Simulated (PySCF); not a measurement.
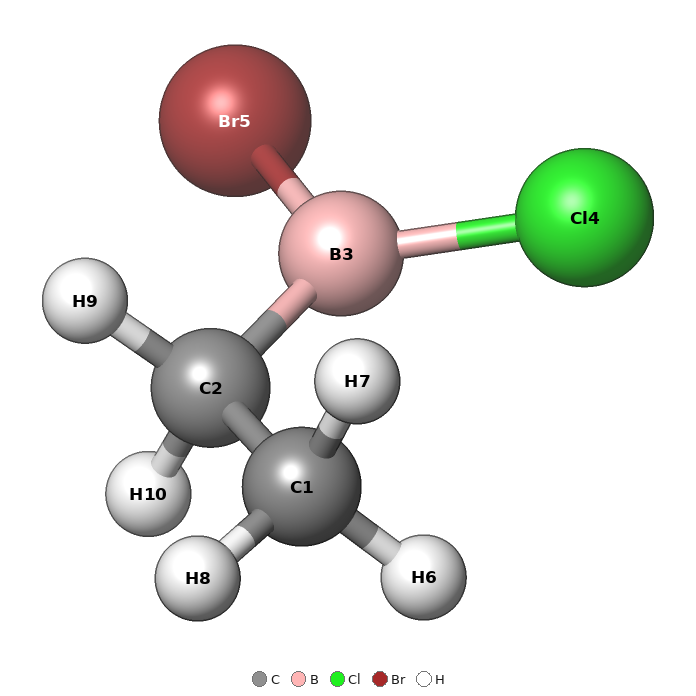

The geometry was computed by an optimisation with PBE0-D3(BJ)/def2-SVP. No frequency run is at hand to confirm it as a minimum. Method: delta-SCF UKS SCAN, pcX-2 on the ionised atom, pcseg-1 elsewhere, spin-free X2C (PySCF 2.14.0).

Give the core-electron binding energies (to vacuum; p and d levels without spin–orbit splitting) of C1 1s, C2 1s, B3 1s, Cl4 1s, Cl4 2p.

```csv
atom,level,binding energy (eV)
C1,1s,290.9
C2,1s,290.7
B3,1s,198.1
Cl4,1s,2829.0
Cl4,2p,207.0
```

Cost: the PySCF run behind this (10 atoms in its input) took 20 s of wall time on one thread of Arm Neoverse V2, with a peak memory of 0.54 GiB. The host was shared, so the time is rough.
